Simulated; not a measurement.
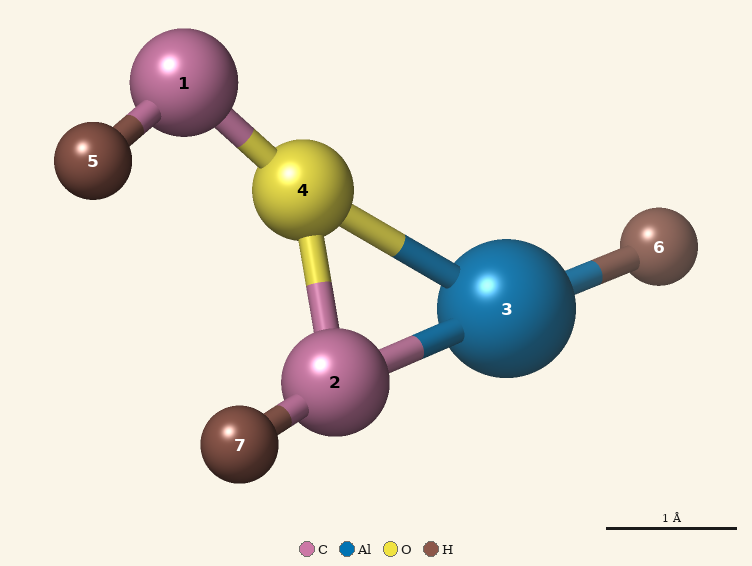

The view is orthographic, and the bar gives the scale. Computed geometry: PBE0-D4/def2-TZVP optimisation. No frequency run is at hand to confirm it as a minimum.

Give an XYZ file in the frame of the picture: x to the right, y up, z towards the viewer, origin at the mean of the atomic positions.

```xyz
7
C2H3AlO
C   -1.13   1.36   0.37
C    0.03  -0.95   0.25
Al   1.35  -0.38  -0.79
O   -0.22   0.53   0.00
H   -1.83   0.76   1.01
H    2.52   0.10  -1.71
H   -0.71  -1.42   0.88
```

Time and hardware: the PBE0-D4/def2-TZVP run behind this (7 atoms in its input) took 45 s on 2 threads of Arm Neoverse V2. The host was shared, and the program was a development build.
